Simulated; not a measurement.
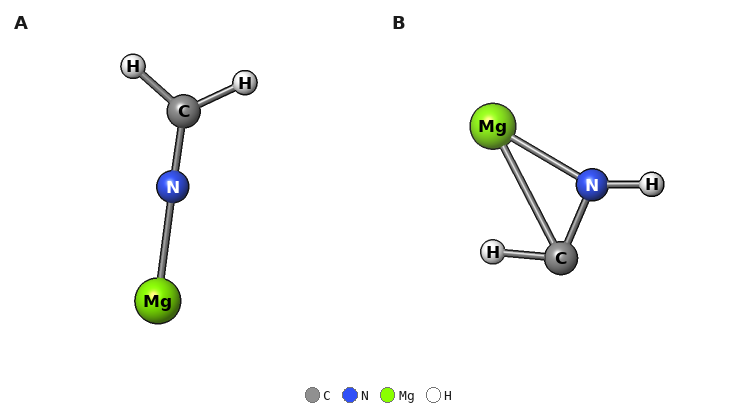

2 stationary structures of one formula. Charge 0, doublet. Geometries: PBE0-D4/def2-TZVP. Electronic energies: ωB97M-V/def2-TZVPP, without zero-point energy. No frequency run is at hand to confirm each as a minimum.

### Rank them by energy, lowest first.

A is lowest; B lies 1.105 eV above it (Cs).

Cost: of two timed runs behind this (wB97M-V/def2-TZVPP; inputs of 5 atoms), the shorter took 8.5 s of wall time and the longer 9.5 s, on 2 threads of Arm Neoverse V2. The hosts were shared, and the program was a development build.
